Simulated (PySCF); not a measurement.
**Excited-state calculation, with input and output: C$_{4}$H$_{5}$NSi**

The run: excited-state calculation of C$_{4}$H$_{5}$NSi, SMILES C#C[SiH2]CC#N. Method and program: TDDFT PBE0/def2-SVPD, vertical, gas phase, core orbitals frozen in the response (PySCF 2.14.0).

The geometry comes from this level: GFN2-xTB. It belongs to a series of runs on one base structure; here: H on Si replaced by CH2CN.

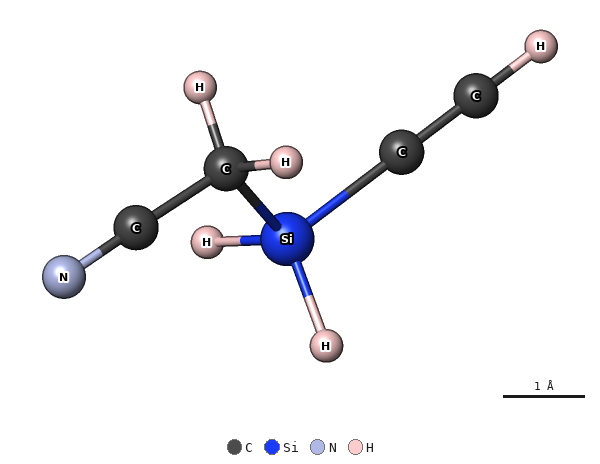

*The structure (ball-and-stick view, seen at a tilt).*

Results in brief

- outcome: converged
- total energy: −498.982955 hartree
- HOMO: −8.60 eV
- LUMO: −0.65 eV
- dipole moment: 4.43 D
- mean polarisability: 74.69 a.u.
- lowest singlet excitation: 6.14 eV
- hardware: 1 CPU thread, shared host
- wall time: 41 s
- peak memory: 0.69 GiB

Input
```
{"job": {"kind": "uv", "xc": "PBE0", "basis": "def2-SVPD", "nstates": 8, "ntriplets": 3}, "charge": 0, "multiplicity": 1}
C      2.336288     1.528538    -0.978940
C      1.612404     0.828204    -0.322040
Si     0.497411    -0.247228     0.688345
C     -1.162181    -0.269005    -0.286745
C     -2.129397    -1.072622     0.386063
N     -2.881142    -1.724662     0.952181
H      2.972690     2.139657    -1.552615
H      0.280966     0.352466     2.006586
H      1.039166    -1.605778     0.757216
H     -1.006077    -0.671532    -1.289331
H     -1.554705     0.744633    -0.386682
```

The first line tells a small driver script what to run in PySCF; the rest is the geometry in Å.

Launch command:
```bash
OMP_NUM_THREADS=1 python <driver script> task.json out
```

Log
```
coarse grid: 10136 points
cycle   1  E = -498.8518839039  dE =  5.963e-01  |g| = 4.965e-01  |ddm| = 6.917e+00
cycle   2  E = -498.7237221206  dE =  1.282e-01  |g| = 9.068e-01  |ddm| = 2.150e+00
cycle   3  E = -498.9106717205  dE = -1.869e-01  |g| = 1.701e-01  |ddm| = 1.178e+00
cycle   4  E = -498.9173942400  dE = -6.723e-03  |g| = 3.436e-02  |ddm| = 2.307e-01
cycle   5  E = -498.9175703535  dE = -1.761e-04  |g| = 2.223e-02  |ddm| = 6.917e-02
cycle   6  E = -498.9176946584  dE = -1.243e-04  |g| = 3.987e-03  |ddm| = 2.952e-02
cycle   7  E = -498.9176991115  dE = -4.453e-06  |g| = 8.768e-04  |ddm| = 7.559e-03
final grid: 94616 points
cycle   8  E = -498.9829494035  dE = -1.645e-05  |g| = 4.670e-03  |ddm| = 7.062e-02
cycle   9  E = -498.9829488051  dE =  5.984e-07  |g| = 4.996e-03  |ddm| = 1.530e-02
cycle  10  E = -498.9829551732  dE = -6.368e-06  |g| = 1.034e-03  |ddm| = 7.416e-03
cycle  11  E = -498.9829554471  dE = -2.740e-07  |g| = 2.112e-04  |ddm| = 1.289e-03
cycle  12  E = -498.9829554577  dE = -1.056e-08  |g| = 6.227e-05  |ddm| = 4.247e-04
cycle  13  E = -498.9829554585  dE = -7.809e-10  |g| = 3.239e-05  |ddm| = 1.304e-04
cycle  14  E = -498.9829554587  dE = -2.017e-10  |g| = 1.280e-05  |ddm| = 4.096e-05
```

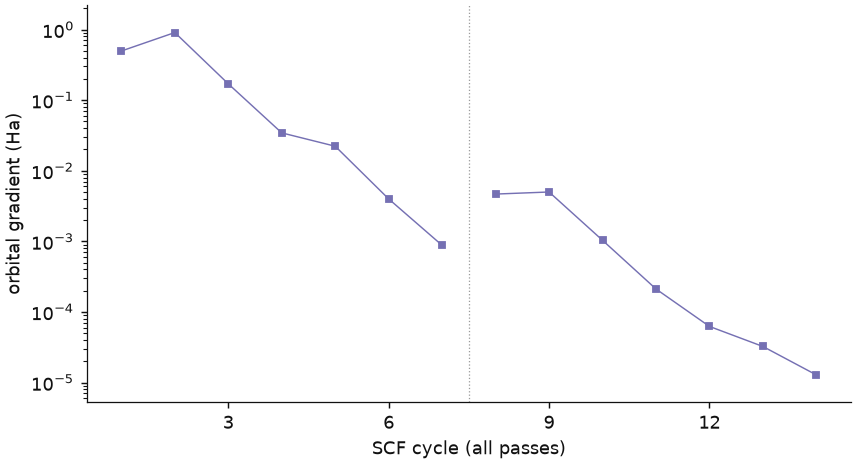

*Convergence of the self-consistent field: orbital gradient against the SCF cycle. The dotted line marks the change from a coarse to the final integration grid.*

The first 7 cycles use a coarse grid, the final grid takes over at cycle 8, and the field converges after 14 cycles in all.

```
converged SCF energy = -498.9829554587

Static polarisability (au): isotropic 74.689, principal 55.526 61.595 106.945

Singlet excitations
state   eV       nm        f      main configurations
  1   6.1351    202.1   0.00011   H-1->L 0.67, H->L+1 0.22
  2   6.3819    194.3   0.01127   H->L 0.48, H-1->L+1 0.41
  3   6.4039    193.6   0.00066   H->L+1 0.61, H-1->L 0.26, H-2->L+1 0.11
  4   7.3990    167.6   0.15596   H-2->L 0.52, H->L 0.32
  5   7.4709    166.0   0.00001   H-2->L+1 0.39, H->L+4 0.24, H-2->L+4 0.16
  6   7.7092    160.8   0.00069   H-3->L 0.66, H-2->L+1 0.13
  7   7.7362    160.3   0.00551   H->L+2 0.67, H-3->L+4 0.09
  8   7.8843    157.3   0.00720   H->L+3 0.72, H->L+2 0.17

Triplet excitations (Tamm-Dancoff, eV): 4.9723 5.4590 5.4633
```

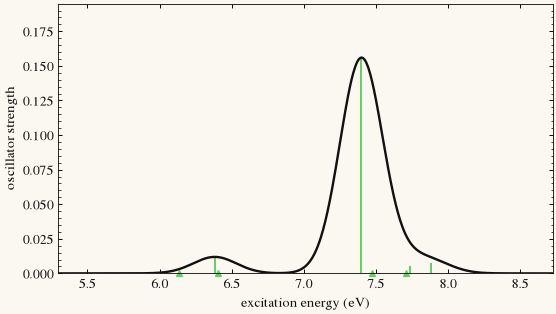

*Computed excitations as sticks (degenerate states added up, dark ones marked on the axis), with a Gaussian envelope of 0.35 eV full width at half maximum, scaled to the tallest.*

Of the 8 states the lowest lies at 6.14 eV (f = 0.000); the strongest line is at 7.40 eV, or 168 nm (f = 0.156).

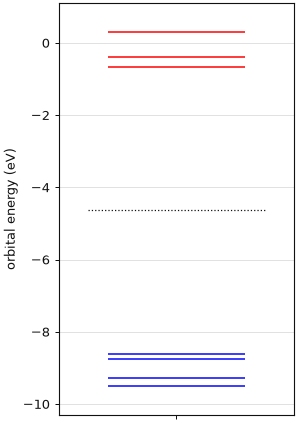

*Orbital energies near the frontier; the dotted line parts filled from empty levels, and levels within 0.02 eV of each other stand side by side.*

Highest filled −8.60 eV, lowest empty −0.65 eV, 7.95 eV apart.

Hardware: one thread of Intel Xeon at 2.5 GHz. The machine was shared with other jobs.
